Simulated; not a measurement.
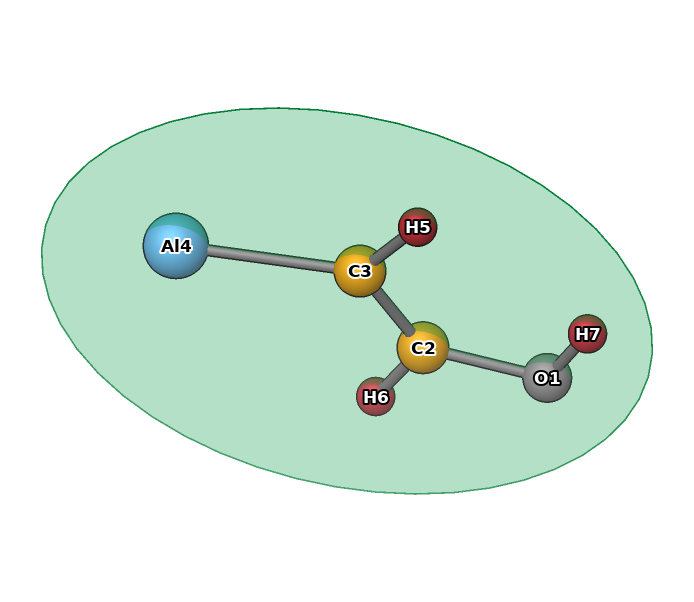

A disc through the centre of mass is drawn in. Distant atoms are faded towards the background colour. The geometry was computed by an optimisation with PBE-D4/def2-SVP. No frequency run is at hand to confirm it as a minimum.

> Is the plane of the disc a mirror plane of the structure?

Yes. The reflection leaves O1, C2, C3, Al4, H5, H6, H7 in place. The point group is Cs.

Cost: the calculation behind this (7 atoms in its input) took 24 s on 2 threads of Arm Neoverse V2. The host was shared with other jobs. The program was a development build.
